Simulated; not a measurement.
# How the atoms of MgH₂ vibrate

MgH₂ (space group P3̄m1, No. 164). Drawn are three of the zone-centre modes. The arrows give direction and relative size of each atom's displacement. Modes computed with LDA by linear response.

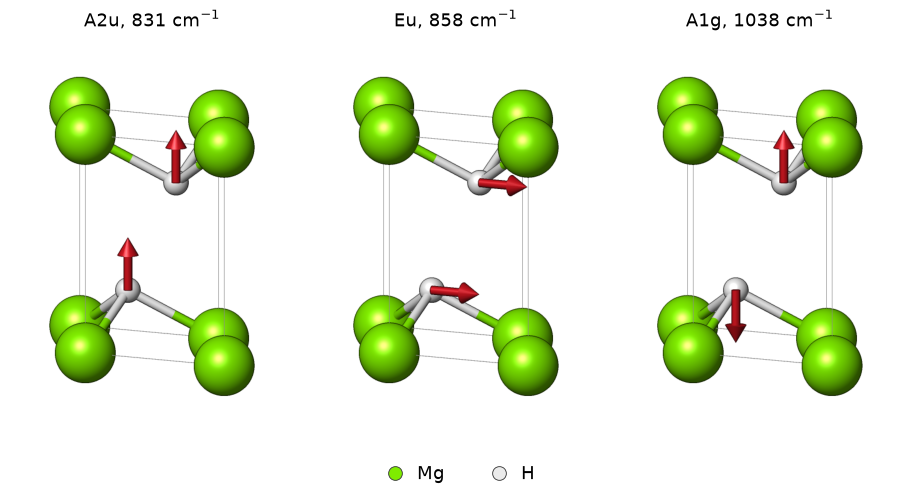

- The A2u mode at 831 cm⁻¹: H has 92 % of the kinetic energy. It absorbs infrared light.
- The Eu mode at 858 cm⁻¹ is twofold, so the motion can also point elsewhere; in it H has 92 % of the kinetic energy.
- The A1g mode at 1038 cm⁻¹: only H atoms move. It absorbs no infrared light.
- For polar vibrations these are the transverse frequencies; the longitudinal partner, which the crystal's own electric field lifts, lies higher.

The structure was drawn up for calculations; no measured crystal of this kind stands behind it.

Cost of the run (DFPT phonons, LDA, MgH2, 3 atoms, k-mesh 9×9×6, cutoff 420 eV): 12 s of wall time on 4 threads of Arm Neoverse V1, shared host.
